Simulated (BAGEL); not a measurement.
# CH5OSSi (SMILES CO[SiH]S) at UHF/def2-SVP (density fitting with qzvpp-jkfit)

Aim: the vertical ionisation energy of CH5OSSi at UHF/def2-SVP (density fitting with qzvpp-jkfit), from 2 runs. 

Program for the calculation: BAGEL 1.2.2.

5 further runs of the same task are left out: 3 that didn't finish, 2 set aside as unsound or not needed.

## 1. The molecule

The species is CH5OSSi (9 atoms), meant as a doublet with charge 0. SMILES: `CO[SiH]S`. The coordinates come from a PBE0-D4/def2-TZVP relaxation. This is one conformer, not always the lowest.

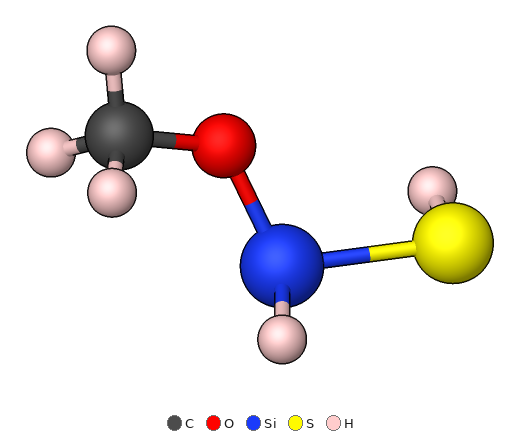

The structure, seen from a chosen angle (carbon dark grey, oxygen red, silicon blue, sulfur yellow, hydrogen pink).

## 2. A single-point energy at UHF/def2-SVP (density fitting with qzvpp-jkfit)

File input.json:

```json
{ "bagel": [

{
  "title": "molecule",
  "basis": "svp",
  "df_basis": "qzvpp-jkfit",
  "angstrom": "true",
  "geometry": [
    { "atom": "C", "xyz": [      -1.412700,       0.428300,       0.542300 ] },
    { "atom": "O", "xyz": [      -0.008800,       0.349600,       0.418000 ] },
    { "atom": "Si", "xyz": [       0.752200,      -0.372100,      -0.848600 ] },
    { "atom": "S", "xyz": [       2.806400,      -0.689000,      -0.397100 ] },
    { "atom": "H", "xyz": [      -1.644400,       0.697800,       1.573700 ] },
    { "atom": "H", "xyz": [      -1.825700,       1.194600,      -0.121000 ] },
    { "atom": "H", "xyz": [      -1.893200,      -0.530100,       0.315500 ] },
    { "atom": "H", "xyz": [       0.182400,      -1.739500,      -1.067800 ] },
    { "atom": "H", "xyz": [       3.132200,       0.614200,      -0.432100 ] }
  ]
},

{ "title": "uhf", "nopen": 1 },

{ "title": "print", "file": "orbitals.molden", "orbitals": "true" }

]}
```

Started as:

```bash
$ BAGEL_NUM_THREADS=1 BAGEL input.json > input.out
```

What it wrote:

```text
* using 1 threads per process

  ===============================================================
  ===============================================================

  *** Geometry ***

  { "atom" : "C", "xyz" : [     -2.669616,      0.809370,      1.024798 ] },
  { "atom" : "O", "xyz" : [     -0.016630,      0.660648,      0.789906 ] },
  { "atom" : "Si", "xyz" : [      1.421452,     -0.703167,     -1.603622 ] },
  { "atom" : "S", "xyz" : [      5.303327,     -1.302021,     -0.750410 ] },
  { "atom" : "H", "xyz" : [     -3.107466,      1.318651,      2.973862 ] },
  { "atom" : "H", "xyz" : [     -3.450073,      2.257467,     -0.228657 ] },
  { "atom" : "H", "xyz" : [     -3.577630,     -1.001744,      0.596209 ] },
  { "atom" : "H", "xyz" : [      0.344686,     -3.287179,     -2.017850 ] },
  { "atom" : "H", "xyz" : [      5.919000,      1.160670,     -0.816551 ] },

  Number of auxiliary basis functions:      498

  Since a DF basis is specified, we compute 2- and 3-index integrals:
    o Being stored without compression. Storage requirement is 0.032 GB

  Number of basis functions:       89
  Number of electrons      :       49

    * METHOD: MOLECULE                             0.25

  *** Open-shell HF ***

  === Nuclear Repulsion ===
   209.8995822674

      * DIIS with orbital gradients will be used.

  === UHF iteration (svp) ===
      0       -801.64894266          0.02858215           0.15
      1       -801.75934273          0.01955009           0.15
      2       -801.79123916          0.01266453           0.15
      3       -801.81439188          0.00115616           0.16
      4       -801.81497958          0.00041788           0.14
      5       -801.81507217          0.00012470           0.14
      6       -801.81509628          0.00003506           0.14
      7       -801.81510002          0.00001257           0.14
      8       -801.81510084          0.00000582           0.14
      9       -801.81510112          0.00000178           0.14
     10       -801.81510116          0.00000079           0.15
     11       -801.81510116          0.00000044           0.16
     12       -801.81510117          0.00000021           0.13
     13       -801.81510117          0.00000009           0.13
     14       -801.81510117          0.00000004           0.14
     15       -801.81510117          0.00000002           0.16
     16       -801.81510117          0.00000001           0.15
     17       -801.81510117          0.00000001           0.13
    * SCF iteration converged.

    * S^2 (UHF) is 0.7544

    * Permanent dipole moment:
           (    0.768955,    -0.410931,     0.239501) a.u.

    * METHOD: UHF                                  2.82

    * METHOD: PRINT                                0.03

  ===============================================================
```

Run time: 3.6 s. Hardware: 1 thread of AMD EPYC 7B13 (Zen 3), shared host; peak memory 0.13 GiB.

## 3. The singlet cation, same level

File calc.json:

```json
{ "bagel" : [

{
  "title" : "molecule",
  "basis" : "svp",
  "df_basis" : "qzvpp-jkfit",
  "angstrom" : true,
  "geometry" : [
    { "atom" : "C", "xyz" : [      -1.412700,       0.428300,       0.542300 ] },
    { "atom" : "O", "xyz" : [      -0.008800,       0.349600,       0.418000 ] },
    { "atom" : "Si", "xyz" : [       0.752200,      -0.372100,      -0.848600 ] },
    { "atom" : "S", "xyz" : [       2.806400,      -0.689000,      -0.397100 ] },
    { "atom" : "H", "xyz" : [      -1.644400,       0.697800,       1.573700 ] },
    { "atom" : "H", "xyz" : [      -1.825700,       1.194600,      -0.121000 ] },
    { "atom" : "H", "xyz" : [      -1.893200,      -0.530100,       0.315500 ] },
    { "atom" : "H", "xyz" : [       0.182400,      -1.739500,      -1.067800 ] },
    { "atom" : "H", "xyz" : [       3.132200,       0.614200,      -0.432100 ] }
  ]
},

{ "title" : "hf", "charge" : 1 },

{ "title" : "print", "file" : "orbitals.molden", "orbitals" : true }

]}
```

Started as:

```bash
$ BAGEL_NUM_THREADS=1 BAGEL calc.json > calc.out
```

What it wrote:

```text
* using 1 threads per process

  ===============================================================
  ===============================================================

  *** Geometry ***

  { "atom" : "C", "xyz" : [     -2.669616,      0.809370,      1.024798 ] },
  { "atom" : "O", "xyz" : [     -0.016630,      0.660648,      0.789906 ] },
  { "atom" : "Si", "xyz" : [      1.421452,     -0.703167,     -1.603622 ] },
  { "atom" : "S", "xyz" : [      5.303327,     -1.302021,     -0.750410 ] },
  { "atom" : "H", "xyz" : [     -3.107466,      1.318651,      2.973862 ] },
  { "atom" : "H", "xyz" : [     -3.450073,      2.257467,     -0.228657 ] },
  { "atom" : "H", "xyz" : [     -3.577630,     -1.001744,      0.596209 ] },
  { "atom" : "H", "xyz" : [      0.344686,     -3.287179,     -2.017850 ] },
  { "atom" : "H", "xyz" : [      5.919000,      1.160670,     -0.816551 ] },

  Number of auxiliary basis functions:      498

  Since a DF basis is specified, we compute 2- and 3-index integrals:
    o Being stored without compression. Storage requirement is 0.032 GB

  Number of basis functions:       89
  Number of electrons      :       49

    * METHOD: MOLECULE                             0.25

  *** RHF ***

  === Nuclear Repulsion ===
   209.8995822674

      * DIIS with orbital gradients will be used.

  === RHF iteration (svp) ===
      0       -801.34250533          0.01567829           0.08
      1       -801.45562676          0.01169636           0.07
      2       -801.52448546          0.00165704           0.07
      3       -801.52690229          0.00060717           0.07
      4       -801.52722738          0.00015732           0.07
      5       -801.52727605          0.00005536           0.07
      6       -801.52728470          0.00001930           0.07
      7       -801.52728584          0.00000682           0.07
      8       -801.52728602          0.00000314           0.07
      9       -801.52728606          0.00000141           0.07
     10       -801.52728606          0.00000069           0.07
     11       -801.52728607          0.00000031           0.07
     12       -801.52728607          0.00000011           0.07
     13       -801.52728607          0.00000005           0.07
     14       -801.52728607          0.00000002           0.07
     15       -801.52728607          0.00000001           0.07
    * SCF iteration converged.

    * Permanent dipole moment:
           (    0.710627,    -0.365708,     1.274837) a.u.

    * METHOD: HF                                   1.33

    * METHOD: PRINT                                0.03

  ===============================================================
```

It took 1.9 s on 1 thread of AMD EPYC 7B13 (Zen 3), shared host; peak memory 0.13 GiB.

## 4. What came out

At UHF/def2-SVP (density fitting with qzvpp-jkfit):

| quantity | value |
| --- | --- |
| doublet CH5OSSi: total energy | -801.81510 Eh |
| doublet CH5OSSi: dipole moment | 2.30 D |
| doublet CH5OSSi: ⟨S²⟩ | 0.754 |
| singlet cation: total energy | -801.52729 Eh |
| singlet cation: HOMO energy | -16.25 eV |
| singlet cation: LUMO energy | -6.82 eV |
| singlet cation: HOMO–LUMO gap | 9.43 eV |
| vertical ionisation energy (to the singlet cation) | 7.832 eV |

In words: The vertical ionisation energy comes to 7.83 eV (756 kJ/mol). Only the singlet of the ionised species was computed; a triplet could lie lower.
